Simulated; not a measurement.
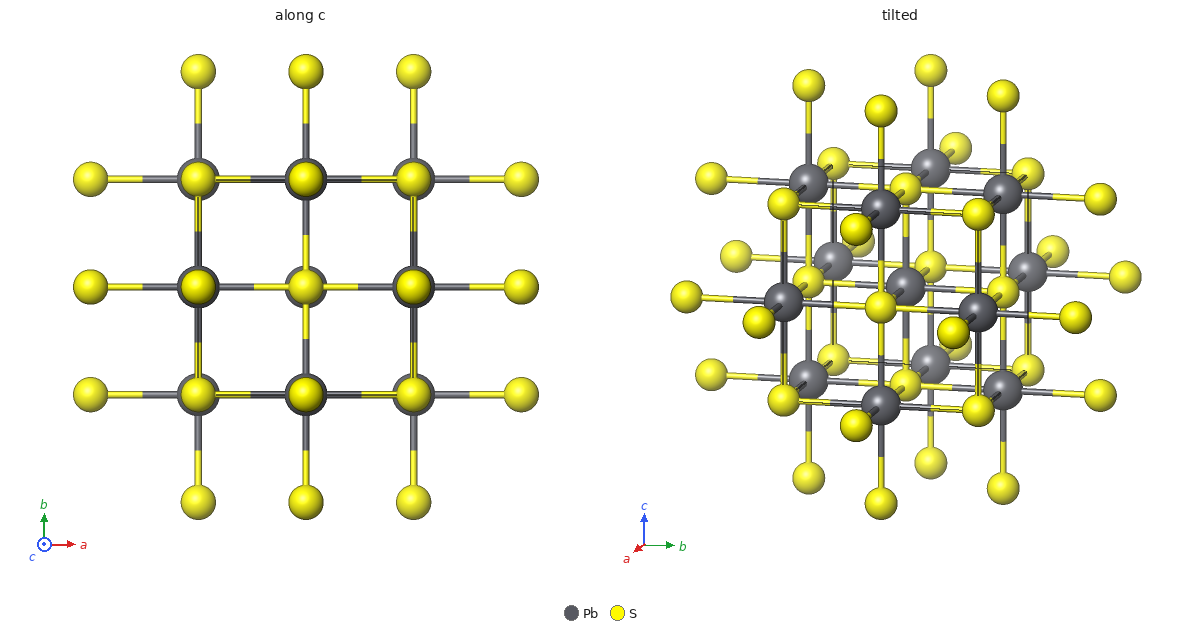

Ball-and-stick drawing of the structure, looking along the c axis and slightly off an axis. Atoms at the boundary of the conventional unit cell (the box) are drawn once for each face, edge or corner they touch. A few atoms beyond the faces are included.

PbS, space group Fm-3m (No. 225), a = 6.01 Å, b = 6.01 Å, c = 6.01 Å, α = 90.00°, β = 90.00°, γ = 90.00°.

All computed values are from DFT PBE, scalar-relativistic, plane waves, PAW. Settings: E_cut = 420 eV, k-points about 0.15 Å⁻¹ apart, no spin polarisation.

Metal or not?

Answer. A semiconductor at this level, with a gap of 0.49 eV on the k-mesh (the true edges may lie between mesh points, so the gap can be somewhat smaller).

The starting point was a structure type filled with these elements by a generator (whether the compound takes this form wasn't checked). The geometry was optimised with DFT PBE, scalar-relativistic, plane waves, PAW.

Cost: the PBE cell relaxation behind this (2 atoms in its input) took 13 s of wall time on one thread of Intel Xeon Platinum 8488C (Sapphire Rapids), with a peak memory of 0.43 GiB. The host was shared, so the time is rough. The program was a development build.
